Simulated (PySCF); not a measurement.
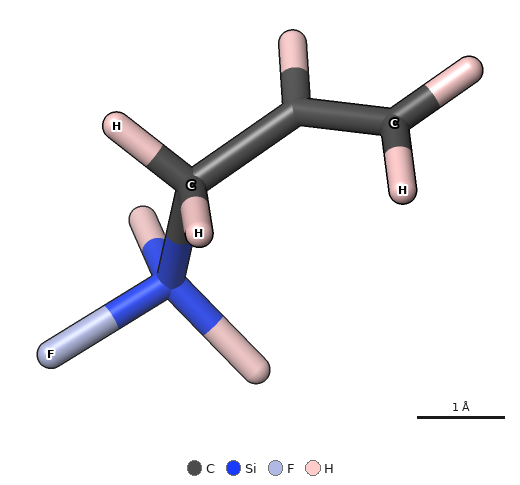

The structure as given in the input (stick view, seen at a tilt). Bond lengths as drawn: C–C 1.33 to 1.50 Å, C–H 1.07 to 1.11 Å, C–Si 1.87 Å, F–Si 1.65 Å and H–Si 1.44 to 1.47 Å.

## Geometry relaxation, with input and output: C3H7FSi

System: C3H7FSi.
Method: PBE0-D3(BJ)/def2-SVP geometry optimisation, gas phase (PySCF 2.14.0).

It belongs to a series of runs on one base structure; here: constitutional isomer.

**Log**
```
step   0  E = -507.28124654  max force = 0.028471
step   1  E = -507.28487707  max force = 0.016480
step   2  E = -507.28649924  max force = 0.003046
step   3  E = -507.28655963  max force = 0.002288
step   4  E = -507.28665119  max force = 0.001190
step   5  E = -507.28668868  max force = 0.000838
step   6  E = -507.28673552  max force = 0.000542
step   7  E = -507.28680191  max force = 0.000726
step   8  E = -507.28681483  max force = 0.000854
step   9  E = -507.28682258  max force = 0.000601
step  10  E = -507.28684072  max force = 0.000557
step  11  E = -507.28685422  max force = 0.000467
step  12  E = -507.28686175  max force = 0.000447
optimisation converged
```

**Trajectory as extended XYZ (Å, eV, eV/Å), 13 frames, from step=0 to step=12**
```
12
Properties=species:S:1:pos:R:3:forces:R:3 step=0 energy=-13803.82582
C     2.0250   -0.0080   -0.5517   -0.4668   0.3351   0.4067
C     1.0622   -0.0252    0.3720   -0.0032  -0.1985  -0.2577
C    -0.2680   -0.7044    0.2160    0.8022   0.5934   0.9931
Si   -1.6491    0.5402    0.0572   -1.2830  -1.4641   0.3224
F    -3.0351   -0.3433   -0.0834    0.2996   0.1563   0.0621
H     1.8729   -0.4698   -1.5087   -0.0299  -0.4459  -0.7004
H     2.9466    0.5328   -0.4085    0.4871   0.2049   0.1572
H     1.2386    0.4876    1.3151    0.0420   0.1657   0.3199
H    -0.4297   -1.3317    1.1154   -0.2808   0.0733  -0.1806
H    -0.2308   -1.3547   -0.6423   -0.2178  -0.4982  -0.7084
H    -1.6193    1.3113   -1.1585    0.3659   0.6817  -0.7417
H    -1.8737    1.3370    1.2686    0.2848   0.3963   0.3274
12
Properties=species:S:1:pos:R:3:forces:R:3 step=1 energy=-13803.92461
C     2.2070    0.3826   -0.3672    0.3527   0.0871  -0.3853
C     1.3860    0.1379    0.6486   -0.2497   0.0944   0.3553
C     0.1827   -0.7391    0.5912   -0.1196  -0.4768  -0.1597
Si   -1.4297    0.2158    0.5259    0.8474   0.4497   0.1125
F    -2.6827   -0.8092    0.6056   -0.1870  -0.0174  -0.0992
H     2.0538   -0.0847   -1.3481    0.0341   0.0340   0.0579
H     3.0777    1.0402   -0.2598   -0.1325  -0.0427  -0.0100
H     1.5785    0.6353    1.6094   -0.0073  -0.0381  -0.0237
H     0.1318   -1.3957    1.4762    0.0309  -0.0525   0.0231
H     0.2172   -1.3964   -0.2995    0.0229   0.0513   0.1267
H    -1.4141    1.0226   -0.7280   -0.3373  -0.1081  -0.0450
H    -1.4484    1.1293    1.7019   -0.2547   0.0190   0.0473
12
Properties=species:S:1:pos:R:3:forces:R:3 step=2 energy=-13803.96875
C     2.2226    0.3792   -0.3737   -0.0342  -0.0021  -0.0053
C     1.3954    0.1151    0.6421    0.0442   0.0904   0.0313
C     0.1901   -0.7641    0.5938   -0.0093  -0.1199  -0.0586
Si   -1.3969    0.2429    0.5350    0.1566   0.1438   0.0266
F    -2.6668   -0.7674    0.6074   -0.1406  -0.1222  -0.0208
H     2.0976   -0.0773   -1.3614   -0.0413  -0.0174   0.0217
H     3.0667    1.0626   -0.2529    0.0028  -0.0007   0.0215
H     1.5837    0.6096    1.6039    0.0126   0.0098   0.0017
H     0.1414   -1.4190    1.4820   -0.0169   0.0297  -0.0079
H     0.2143   -1.4236   -0.2911   -0.0323   0.0314   0.0085
H    -1.4890    1.0178   -0.7342    0.0071  -0.0316  -0.0116
H    -1.4992    1.1629    1.7053    0.0514  -0.0112  -0.0071
12
Properties=species:S:1:pos:R:3:forces:R:3 step=3 energy=-13803.97040
C     2.2022    0.3800   -0.3694    0.0250   0.0546   0.0349
C     1.3972    0.1207    0.6642   -0.0097  -0.0209  -0.1176
C     0.1979   -0.7678    0.5974   -0.0386  -0.0495   0.1125
Si   -1.3811    0.2456    0.5294    0.0022   0.0280   0.0044
F    -2.6596   -0.7624    0.5797   -0.0399  -0.0197  -0.0013
H     2.0403   -0.0894   -1.3453    0.0229   0.0094  -0.0067
H     3.0505    1.0622   -0.2761    0.0066   0.0026  -0.0013
H     1.5906    0.6152    1.6252   -0.0032  -0.0225  -0.0132
H     0.1401   -1.4271    1.4811   -0.0234   0.0073  -0.0005
H     0.2266   -1.4183   -0.2927    0.0120   0.0223  -0.0004
H    -1.4610    1.0198   -0.7404    0.0168  -0.0085  -0.0077
H    -1.4839    1.1602    1.7031    0.0294  -0.0031  -0.0031
12
Properties=species:S:1:pos:R:3:forces:R:3 step=4 energy=-13803.97289
C     2.2036    0.3890   -0.3688   -0.0547  -0.0316  -0.0356
C     1.3915    0.1104    0.6538   -0.0173   0.0141   0.0612
C     0.1909   -0.7797    0.5992    0.0422  -0.0141   0.0060
Si   -1.3773    0.2464    0.5289   -0.0609  -0.0165  -0.0227
F    -2.6700   -0.7476    0.5920    0.0438   0.0529   0.0087
H     2.0520   -0.0694   -1.3514    0.0357   0.0106  -0.0244
H     3.0469    1.0752   -0.2585   -0.0098  -0.0028   0.0012
H     1.5825    0.6011    1.6168   -0.0007  -0.0168   0.0184
H     0.1314   -1.4313    1.4880    0.0081   0.0073   0.0015
H     0.2108   -1.4338   -0.2877    0.0183  -0.0047  -0.0143
H    -1.4493    1.0053   -0.7504    0.0006   0.0010  -0.0020
H    -1.4531    1.1732    1.6942   -0.0053   0.0008   0.0019
12
Properties=species:S:1:pos:R:3:forces:R:3 step=5 energy=-13803.97391
C     2.1946    0.3884   -0.3695    0.0275   0.0431   0.0066
C     1.3885    0.1033    0.6566   -0.0326  -0.0190  -0.0036
C     0.1894   -0.7873    0.6028    0.0092  -0.0243  -0.0052
Si   -1.3729    0.2490    0.5253   -0.0329  -0.0213  -0.0172
F    -2.6747   -0.7319    0.5940    0.0342   0.0426   0.0047
H     2.0577   -0.0575   -1.3603   -0.0321  -0.0194   0.0203
H     3.0324    1.0795   -0.2505    0.0120   0.0050  -0.0046
H     1.5814    0.5900    1.6214    0.0120  -0.0088   0.0006
H     0.1280   -1.4358    1.4934    0.0010   0.0021   0.0004
H     0.2107   -1.4421   -0.2837    0.0126  -0.0055  -0.0027
H    -1.4359    1.0006   -0.7588   -0.0020   0.0006  -0.0007
H    -1.4393    1.1824    1.6856   -0.0090   0.0049   0.0015
12
Properties=species:S:1:pos:R:3:forces:R:3 step=6 energy=-13803.97518
C     2.1854    0.3922   -0.3654    0.0106   0.0279   0.0107
C     1.3871    0.0953    0.6637   -0.0009   0.0037  -0.0041
C     0.1898   -0.7964    0.6063   -0.0173  -0.0155  -0.0102
Si   -1.3650    0.2528    0.5179   -0.0045  -0.0168  -0.0070
F    -2.6778   -0.7113    0.5888    0.0094   0.0148   0.0006
H     2.0393   -0.0502   -1.3564   -0.0159  -0.0064   0.0102
H     3.0218    1.0859   -0.2498    0.0057  -0.0035  -0.0015
H     1.5829    0.5743    1.6317    0.0125  -0.0059   0.0003
H     0.1242   -1.4431    1.4977   -0.0067   0.0007  -0.0024
H     0.2151   -1.4508   -0.2806    0.0052  -0.0054   0.0062
H    -1.4167    0.9970   -0.7710    0.0040   0.0006  -0.0009
H    -1.4264    1.1931    1.6730   -0.0020   0.0061  -0.0020
12
Properties=species:S:1:pos:R:3:forces:R:3 step=7 energy=-13803.97699
C     2.1551    0.4050   -0.3491   -0.0142   0.0012   0.0098
C     1.3818    0.0684    0.6874    0.0267   0.0077   0.0012
C     0.1865   -0.8259    0.6193   -0.0374   0.0363  -0.0160
Si   -1.3386    0.2643    0.4911    0.0310  -0.0081   0.0061
F    -2.6879   -0.6448    0.5659   -0.0227  -0.0236  -0.0042
H     1.9828   -0.0112   -1.3472    0.0124   0.0062  -0.0036
H     2.9903    1.1002   -0.2347   -0.0028  -0.0049   0.0032
H     1.5916    0.5196    1.6657    0.0101  -0.0128   0.0011
H     0.1020   -1.4651    1.5136   -0.0093  -0.0015  -0.0028
H     0.2217   -1.4818   -0.2660   -0.0019  -0.0106   0.0161
H    -1.3462    0.9788   -0.8152    0.0074   0.0051  -0.0022
H    -1.3793    1.2311    1.6254    0.0006   0.0049  -0.0087
12
Properties=species:S:1:pos:R:3:forces:R:3 step=8 energy=-13803.97734
C     2.1405    0.4116   -0.3350   -0.0153  -0.0056   0.0030
C     1.3796    0.0512    0.7027    0.0260   0.0025   0.0043
C     0.1815   -0.8398    0.6264   -0.0234   0.0439  -0.0142
Si   -1.3252    0.2718    0.4714    0.0340   0.0025   0.0057
F    -2.6932   -0.6085    0.5449   -0.0269  -0.0311  -0.0055
H     1.9565    0.0164   -1.3397    0.0138   0.0094  -0.0050
H     2.9765    1.1050   -0.2161   -0.0016  -0.0062   0.0066
H     1.6003    0.4811    1.6880    0.0047  -0.0098   0.0027
H     0.0830   -1.4739    1.5223   -0.0101  -0.0010   0.0002
H     0.2224   -1.4991   -0.2558   -0.0051  -0.0116   0.0124
H    -1.3045    0.9677   -0.8447    0.0044   0.0050  -0.0021
H    -1.3576    1.2551    1.5916   -0.0004   0.0019  -0.0083
12
Properties=species:S:1:pos:R:3:forces:R:3 step=9 energy=-13803.97755
C     2.1275    0.4191   -0.3076   -0.0101  -0.0098  -0.0063
C     1.3783    0.0264    0.7271    0.0148  -0.0064   0.0045
C     0.1713   -0.8525    0.6348    0.0084   0.0309  -0.0048
Si   -1.3104    0.2835    0.4371    0.0172   0.0164   0.0007
F    -2.6987   -0.5660    0.5029   -0.0173  -0.0262  -0.0069
H     1.9281    0.0626   -1.3238    0.0104   0.0053  -0.0018
H     2.9707    1.1010   -0.1751   -0.0012  -0.0021   0.0093
H     1.6158    0.4197    1.7234   -0.0027  -0.0050   0.0050
H     0.0479   -1.4787    1.5327   -0.0101   0.0036   0.0036
H     0.2203   -1.5200   -0.2406   -0.0065  -0.0066   0.0016
H    -1.2499    0.9536   -0.8913   -0.0019   0.0032  -0.0015
H    -1.3412    1.2899    1.5365   -0.0010  -0.0032  -0.0032
12
Properties=species:S:1:pos:R:3:forces:R:3 step=10 energy=-13803.97805
C     2.1332    0.4187   -0.2889   -0.0005  -0.0081  -0.0080
C     1.3800    0.0175    0.7396   -0.0019  -0.0100  -0.0004
C     0.1646   -0.8490    0.6352    0.0286   0.0038   0.0072
Si   -1.3110    0.2893    0.4172   -0.0047   0.0174  -0.0055
F    -2.6993   -0.5623    0.4727    0.0037  -0.0068  -0.0078
H     1.9329    0.0814   -1.3114    0.0019   0.0014   0.0020
H     2.9834    1.0894   -0.1441    0.0005  -0.0002   0.0082
H     1.6228    0.3920    1.7418   -0.0084   0.0016   0.0050
H     0.0259   -1.4719    1.5332   -0.0087   0.0052   0.0050
H     0.2176   -1.5224   -0.2356   -0.0046   0.0008  -0.0071
H    -1.2363    0.9538   -0.9135   -0.0046   0.0003  -0.0005
H    -1.3541    1.3021    1.5100   -0.0013  -0.0054   0.0018
12
Properties=species:S:1:pos:R:3:forces:R:3 step=11 energy=-13803.97841
C     2.1452    0.4141   -0.2694    0.0081  -0.0020  -0.0013
C     1.3813    0.0130    0.7511   -0.0108  -0.0052  -0.0034
C     0.1591   -0.8417    0.6332    0.0240  -0.0213   0.0096
Si   -1.3146    0.2949    0.3983   -0.0172   0.0080  -0.0074
F    -2.6972   -0.5679    0.4371    0.0123   0.0100  -0.0040
H     1.9494    0.0882   -1.2965   -0.0021  -0.0035   0.0041
H     3.0013    1.0744   -0.1123    0.0009   0.0012   0.0040
H     1.6215    0.3767    1.7579   -0.0069   0.0058   0.0020
H     0.0044   -1.4623    1.5304   -0.0028   0.0051   0.0017
H     0.2165   -1.5187   -0.2347   -0.0032   0.0063  -0.0084
H    -1.2306    0.9619   -0.9306   -0.0010  -0.0003  -0.0005
H    -1.3765    1.3060    1.4916   -0.0013  -0.0041   0.0036
12
Properties=species:S:1:pos:R:3:forces:R:3 step=12 energy=-13803.97862
C     2.1540    0.4091   -0.2568    0.0088  -0.0021   0.0033
C     1.3802    0.0115    0.7576   -0.0106   0.0005  -0.0018
C     0.1559   -0.8381    0.6306    0.0104  -0.0230   0.0028
Si   -1.3167    0.2987    0.3873   -0.0120   0.0004  -0.0035
F    -2.6964   -0.5690    0.4135    0.0077   0.0124  -0.0006
H     1.9656    0.0830   -1.2852   -0.0024  -0.0025   0.0031
H     3.0111    1.0663   -0.0925    0.0017  -0.0003   0.0014
H     1.6134    0.3746    1.7663   -0.0054   0.0073  -0.0005
H    -0.0085   -1.4577    1.5268    0.0019   0.0011  -0.0002
H     0.2164   -1.5154   -0.2369   -0.0012   0.0070  -0.0052
H    -1.2262    0.9705   -0.9387    0.0022   0.0003  -0.0008
H    -1.3890    1.3051    1.4843   -0.0012  -0.0012   0.0018
```

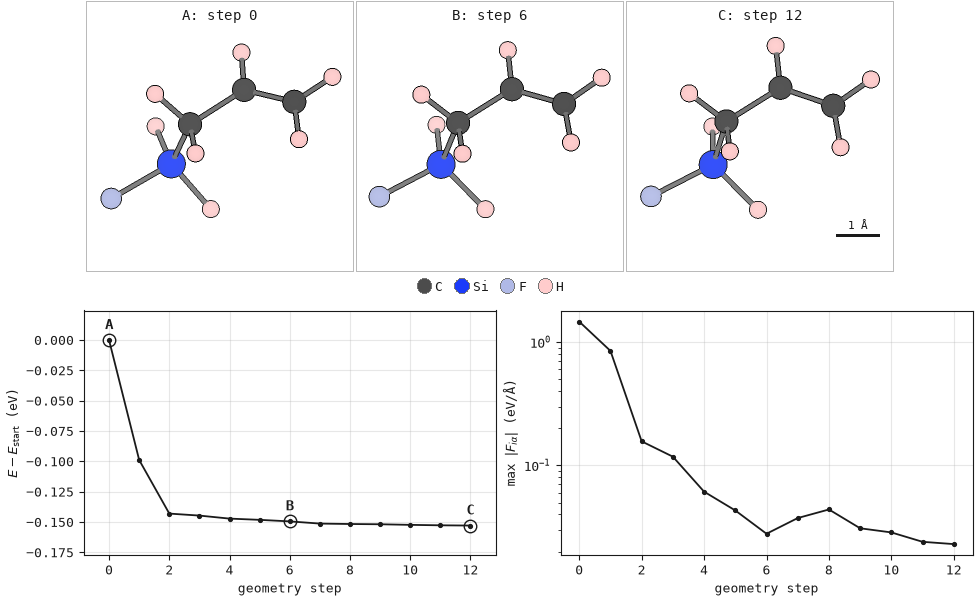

Frames of the relaxation (ball-and-stick view, seen at a tilt) above the curves, on which the letters mark them (steps are counted from 0).

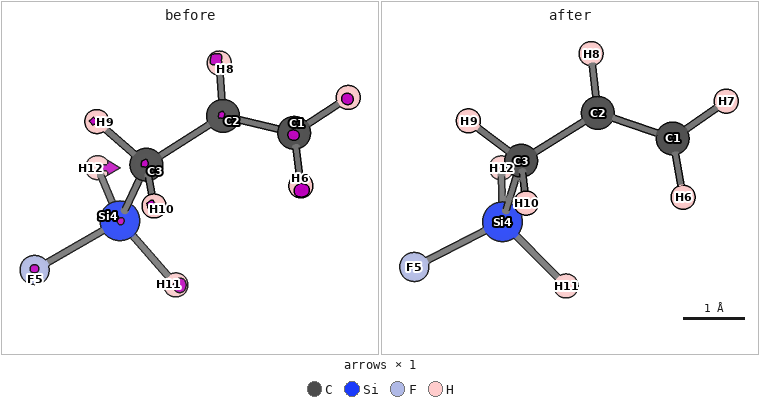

Before (left) and after (right) the relaxation, at one scale (ball-and-stick view, seen at a tilt). The pink arrows give the displacements, at true length. The energy falls by 0.153 eV in 12 geometry steps. Largest force component: 1.5 eV/Å at the start, 0.023 eV/Å at the end. The largest moves after the best rigid fit, 0.39 Å, are those of H6 and H12. Largest moves by element: H 0.39 Å, C 0.23 Å, F 0.15 Å, Si 0.11 Å. Among the contacts that change: Si4–H11 1.440 → 1.489 Å, C3–H10 1.078 → 1.102 Å, Si4–H12 1.467 → 1.490 Å, C1–H6 1.073 → 1.095 Å. Among the angles that change: C3–Si4–H11 114.4° → 109.9°, F5–Si4–H11 103.4° → 107.8°, C2–C3–H9 107.5° → 111.9°. (Atoms are counted from 1 in the order of the input.)

The run was set up as follows.

**Input**
```
{"job": {"xc": "PBE0", "basis": "def2-SVP", "d3": "d3bj", "grid": 1, "shake": 0.01, "kind": "geom"}, "charge": 0, "multiplicity": 1}
C      2.024980    -0.007990    -0.551710
C      1.062240    -0.025210     0.372030
C     -0.267960    -0.704400     0.215990
Si    -1.649060     0.540210     0.057190
F     -3.035060    -0.343320    -0.083450
H      1.872870    -0.469800    -1.508740
H      2.946610     0.532820    -0.408510
H      1.238620     0.487610     1.315060
H     -0.429700    -1.331730     1.115360
H     -0.230850    -1.354750    -0.642350
H     -1.619290     1.311270    -1.158520
H     -1.873700     1.337020     1.268630
```

The first line tells a small driver script what to run in PySCF; the rest is the geometry in Å.

Command:
```bash
OMP_NUM_THREADS=1 python <driver script> task.json out
```

**Key numbers**

| quantity | value |
| --- | --- |
| outcome | converged |
| total energy | −507.286862 hartree |
| dipole moment | 1.52 D |
| point group | C1 |
| hardware | 1 CPU thread, shared host |
| wall time | 54 s |
| peak memory | 0.46 GiB |

Hardware: one thread of Arm Neoverse V1. The machine was shared with other jobs.
